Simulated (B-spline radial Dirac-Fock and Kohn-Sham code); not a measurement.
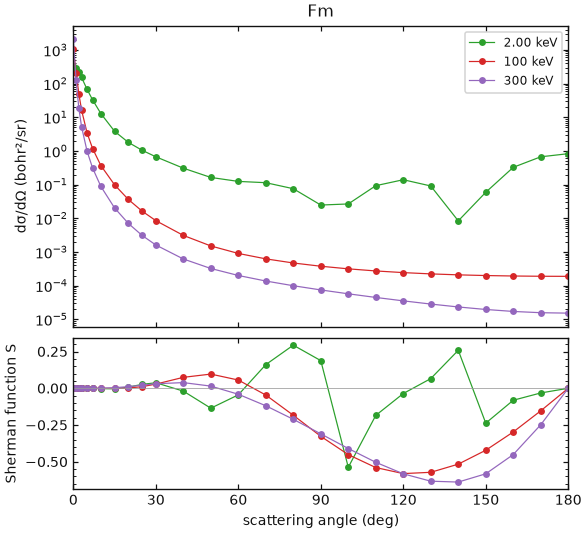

Differential cross section for elastic electron scattering and the Sherman function against angle at 2.00 keV, 100 keV and 300 keV, computed at the marked angles. The figure is for neutral Fm. Method: Dirac partial waves in the static Dirac–Fock field with Furness–McCarthy exchange, no polarisation or absorption (computed with a B-spline radial atomic code).

Q: How polarised can the scattered electrons become at 2.00 keV?

A: The Sherman function reaches −0.54 near 100° on this grid. Near a deep minimum it can peak far higher between the marked angles.

Q: Where are the minima at 2.00 keV?

A: Near 90° (0.025 bohr²/sr) and 140° (0.0084 bohr²/sr), to the spacing of the grid.

Q: By what factor does the cross section at 2.00 keV drop from 0° to 180°?

A: From 327 to 0.83 bohr²/sr, a factor of 390.
